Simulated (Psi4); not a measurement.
# CH4S2 (methyl hydrodisulfide): wB97X/aug-cc-pVDZ

Aim: the vertical ionisation energy of CH4S2 (methyl hydrodisulfide) at wB97X/aug-cc-pVDZ, from 2 runs. 

The calculation is run with Psi4 1.11.

1 further run of the same task is left out (set aside as unsound or not needed).

## 1. Starting point

The species is CH4S2 (7 atoms), meant as a singlet with charge 0. As SMILES, `CSS`. Geometry: relaxed at PBE0-D4/def2-TZVP. This is one conformer, not always the lowest.

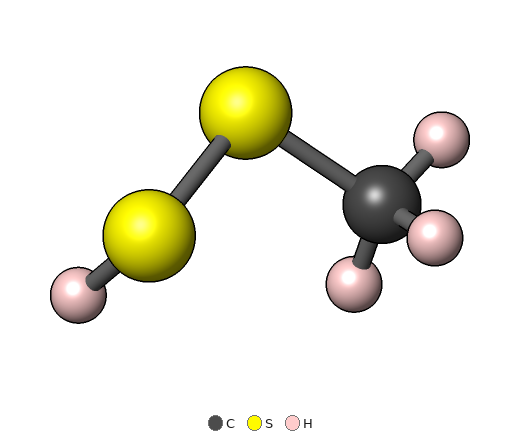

Viewed from a chosen angle; carbon dark grey, sulfur yellow, hydrogen pink.

## 2. Energy and gradient at wB97X/aug-cc-pVDZ

ch4s2.xyz

```xyz
7
CH4S2
C     -0.757700     0.531000    -0.254500
S      0.410700     0.313400     1.100600
S      1.938900    -0.712100     0.227800
H     -1.170500    -0.425600    -0.574100
H     -0.285300     1.039300    -1.094100
H     -1.562500     1.156200     0.139800
H      1.487600    -1.970200     0.408600
```

run.py

```python
import psi4

psi4.set_memory('1600 MB')
psi4.set_num_threads(1)
psi4.set_output_file('run.log', False)

with open('ch4s2.xyz') as f:
    atoms = ''.join(f.readlines()[2:])
m = psi4.geometry('0 1\n' + atoms + 'symmetry c1\nno_reorient\nno_com')

options = {'basis': 'aug-cc-pVDZ', 'puream': True, 'e_convergence': 1e-09, 'd_convergence': 1e-08, 'scf_type': 'pk', 'dft_radial_points': 99, 'dft_spherical_points': 590}
psi4.set_options(options)

result = psi4.gradient('WB97X')
print('gradient / Eh bohr^-1')
print(result.np.round(6))
```

Launch:

```console
$ python run.py
```

run.log, cut to the lines that bear on the results:

```text
[...]
  Running in c1 symmetry.
[...]
  Nuclear repulsion =  150.145612430684537
[...]
  Multiplicity = 1
[...]
  Nalpha       = 21
  Nbeta        = 21
[...]
    Number of basis functions: 113
[...]
   @RKS iter   1:  -836.77887069076326   -2.37760e-01   3.89076e-03 DIIS/ADIIS
[...]
   @RKS iter  12:  -836.88847572544353   -1.36424e-11   6.50585e-09 DIIS
[...]
    Orbital Energies [Eh]
    ---------------------
    Doubly Occupied:
       1A    -88.887784     2A    -88.886636     3A    -10.303148
       4A     -8.061064     5A     -8.059135     6A     -6.024825
       7A     -6.023562     8A     -6.020047     9A     -6.018054
      10A     -6.012753    11A     -6.010227    12A     -0.959290
      13A     -0.860485    14A     -0.738790    15A     -0.567007
      16A     -0.551385    17A     -0.526680    18A     -0.489016
      19A     -0.438208    20A     -0.359763    21A     -0.343155
[...]
  @RKS Final Energy:  -836.88847572544353
   => Energetics <=
    Nuclear Repulsion Energy =            150.1456124306845368
    One-Electron Energy =               -1452.1313687210629269
    Two-Electron Energy =                 508.8335358384371148
    DFT Exchange-Correlation Energy =     -43.7362552735021808
    Empirical Dispersion Energy =           0.0000000000000000
    VV10 Nonlocal Energy =                  0.0000000000000000
    Total Energy =                       -836.8884757254435272
[...]
 Multipole Moments:
 ------------------------------------------------------------------------------------
     Multipole            Electronic (a.u.)      Nuclear  (a.u.)        Total (a.u.)
 ------------------------------------------------------------------------------------
 L = 1.  Multiply by 2.5417464519 to convert [e a0] to [Debye]
 Dipole X            :        -60.1478225           59.5579314           -0.5898911
 Dipole Y            :          6.2080278           -6.4127856           -0.2047578
 Dipole Z            :        -35.5655722           35.1632679           -0.4023043
 Magnitude           :                                                    0.7427961
[...]
  -Total Gradient:
     Atom            X                  Y                   Z
    ------   -----------------  -----------------  -----------------
       1       -0.000185792987     0.000413605339     0.000412781744
       2        0.004970045876    -0.004717820350    -0.008810830590
       3       -0.008929365729     0.002127961503     0.005642900501
       4        0.001705955336     0.003634365634     0.001270595074
       5       -0.001798484398    -0.002128035251     0.003336681445
       6        0.002936681008    -0.002212845913    -0.001165494299
       7        0.001358072182     0.002972886925    -0.000673037202
[...]
```

Standard output:

```text
gradient / Eh bohr^-1
[[-0.000186  0.000414  0.000413]
 [ 0.00497  -0.004718 -0.008811]
 [-0.008929  0.002128  0.005643]
 [ 0.001706  0.003634  0.001271]
 [-0.001798 -0.002128  0.003337]
 [ 0.002937 -0.002213 -0.001165]
 [ 0.001358  0.002973 -0.000673]]
```

Run time: 2 min. Hardware: 1 thread of AMD EPYC 7R43 (Zen 3), shared host; peak memory 0.88 GiB.

## 3. The doublet cation

job.json

```json
{
  "schema_name": "qcschema_input",
  "schema_version": 1,
  "molecule": {
    "schema_name": "qcschema_molecule",
    "schema_version": 2,
    "symbols": ["C", "S", "S", "H", "H", "H", "H"],
    "geometry": [-1.43184548, 1.00344457, -0.4809353, 0.77611052, 0.59224017, 2.07983257, 3.66398998, -1.34567397, 0.43047961, -2.21192443, -0.80426744, -1.08489177, -0.53913886, 1.96399236, -2.06754935, -2.95269707, 2.18490135, 0.26418371, 2.81115658, -3.72313841, 0.77214209],
    "molecular_charge": 1,
    "molecular_multiplicity": 2,
    "fix_symmetry": "c1"
  },
  "driver": "gradient",
  "model": {
    "method": "wb97x",
    "basis": "aug-cc-pVDZ"
  },
  "keywords": {
    "reference": "uks",
    "puream": true,
    "e_convergence": 1e-09,
    "d_convergence": 1e-08,
    "scf_type": "pk",
    "dft_radial_points": 99,
    "dft_spherical_points": 590,
    "maxiter": 100
  }
}
```

Launch:

```console
$ psi4 --qcschema job.json -n 1 --memory 1600MB
```

stdout, cut to the lines that bear on the results:

```text
[...]
  Running in c1 symmetry.
[...]
  Nuclear repulsion =  150.145612622069592
[...]
  Multiplicity = 2
[...]
  Nalpha       = 21
  Nbeta        = 20
[...]
    Number of basis functions: 113
[...]
   @UKS iter   1:  -836.42393521302574    1.17175e-01   3.97071e-03 DIIS/ADIIS
[...]
   @UKS iter  20:  -836.54626216995177   -6.25278e-12   4.57852e-09 DIIS
[...]
   @S^2 Observed:                7.554406544E-01
[...]
  @UKS Final Energy:  -836.54626216995177
   => Energetics <=
    Nuclear Repulsion Energy =            150.1456126220695921
    One-Electron Energy =               -1441.2703445088143326
    Two-Electron Energy =                 498.1593147750011212
    DFT Exchange-Correlation Energy =     -43.5808450582082187
    Empirical Dispersion Energy =           0.0000000000000000
    VV10 Nonlocal Energy =                  0.0000000000000000
    Total Energy =                       -836.5462621699517740
[...]
 Multipole Moments:
 ------------------------------------------------------------------------------------
     Multipole            Electronic (a.u.)      Nuclear  (a.u.)        Total (a.u.)
 ------------------------------------------------------------------------------------
 L = 1.  Multiply by 2.5417464519 to convert [e a0] to [Debye]
 Dipole X            :          3.4623069           -4.4391719           -0.9768650
 Dipole Y            :         -0.2061653            0.1144317           -0.0917336
 Dipole Z            :          2.5649463           -2.8352872           -0.2703409
 Magnitude           :                                                    1.0177252
[...]
  -Total Gradient:
     Atom            X                  Y                   Z
    ------   -----------------  -----------------  -----------------
       1        0.007356126191    -0.004111694551    -0.014424195699
       2        0.006674823641    -0.001068154318     0.011568693402
       3       -0.016010398036    -0.004183728667    -0.000000910259
       4       -0.001216107442     0.008253337630     0.001506817596
       5       -0.008515429369    -0.001202856836     0.003625254067
       6        0.002995853083    -0.002170473502    -0.002059616795
       7        0.008742630958     0.004586703609    -0.000179704103
[...]
```

The result, in JSON:

```text
{
 "driver": "gradient",
 "model": {
  "method": "wb97x",
  "basis": "aug-cc-pVDZ"
 },
 "success": true,
 "return_result": [0.007356126191389548, -0.004111694551424894, -0.014424195698678463, 0.006674823640898886, -0.001068154317827752, 0.011568693401671187, -0.016010398035563728, -0.0041837286666785295, -9.102587189696587e-07, -0.0012161074420166118, 0.008253337630017524, 0.0015068175958846547, -0.008515429368827945, -0.0012028568358295605, 0.0036252540667182642, 0.0029958530831445257, -0.0021704735016571386, -0.0020596167952995417, 0.008742630958445269, 0.004586703608776194, -0.00017970410265219505],
 "properties": {
  "calcinfo_nbasis": 113,
  "calcinfo_nmo": 113,
  "calcinfo_nalpha": 21,
  "calcinfo_nbeta": 20,
  "calcinfo_natom": 7,
  "nuclear_repulsion_energy": 150.1456126220696,
  "return_energy": -836.5462621699518,
  "return_gradient": [0.007356126191389548, -0.004111694551424894, -0.014424195698678463, 0.006674823640898886, -0.001068154317827752, 0.011568693401671187, -0.016010398035563728, -0.0041837286666785295, -9.102587189696587e-07, -0.0012161074420166118, 0.008253337630017524, 0.0015068175958846547, -0.008515429368827945, -0.0012028568358295605, 0.0036252540667182642, 0.0029958530831445257, -0.0021704735016571386, -0.0020596167952995417, 0.008742630958445269, 0.004586703608776194, -0.00017970410265219505],
  "scf_one_electron_energy": -1441.2703445088143,
  "scf_two_electron_energy": 498.1593147750011,
  "scf_xc_energy": -43.58084505820822,
  "scf_dipole_moment": [-0.9768650225390756, -0.09173357175557023, -0.2703408863078369],
  "scf_total_energy": -836.5462621699518,
  "scf_total_gradient": [0.007356126191389548, -0.004111694551424894, -0.014424195698678463, 0.006674823640898886, -0.001068154317827752, 0.011568693401671187, -0.016010398035563728, -0.0041837286666785295, -9.102587189696587e-07, -0.0012161074420166118, 0.008253337630017524, 0.0015068175958846547, -0.008515429368827945, -0.0012028568358295605, 0.0036252540667182642, 0.0029958530831445257, -0.0021704735016571386, -0.0020596167952995417, 0.008742630958445269, 0.004586703608776194, -0.00017970410265219505],
  "scf_iterations": 20
 }
}
```

Run time: 2.2 min. Hardware: 1 thread of AMD EPYC 7R43 (Zen 3), shared host; peak memory 0.9 GiB.

## 4. Summary of results

At wB97X/aug-cc-pVDZ:

| quantity | value |
| --- | --- |
| singlet CH4S2: total energy | -836.88848 Eh |
| singlet CH4S2: dipole moment | 1.89 D |
| singlet CH4S2: HOMO energy | -9.34 eV |
| singlet CH4S2: LUMO energy | 1.14 eV |
| singlet CH4S2: HOMO–LUMO gap | 10.47 eV |
| singlet CH4S2: largest force on an atom | 0.574 eV/Å |
| doublet cation: total energy | -836.54626 Eh |
| doublet cation: HOMO energy (highest over α and β) | -15.89 eV |
| doublet cation: LUMO energy (lowest over α and β) | -9.27 eV |
| doublet cation: ⟨S²⟩ | 0.755 |
| doublet cation: largest force on an atom | 0.859 eV/Å |
| vertical ionisation energy (to the doublet cation) | 9.312 eV |

The vertical ionisation energy comes to 9.31 eV (898 kJ/mol). The largest force (singlet CH4S2) is 0.57 eV/Å: the shape isn't a stationary point for this species at this level. −ε(HOMO) before ionisation, 9.34 eV, is 0.03 eV above this ionisation energy.
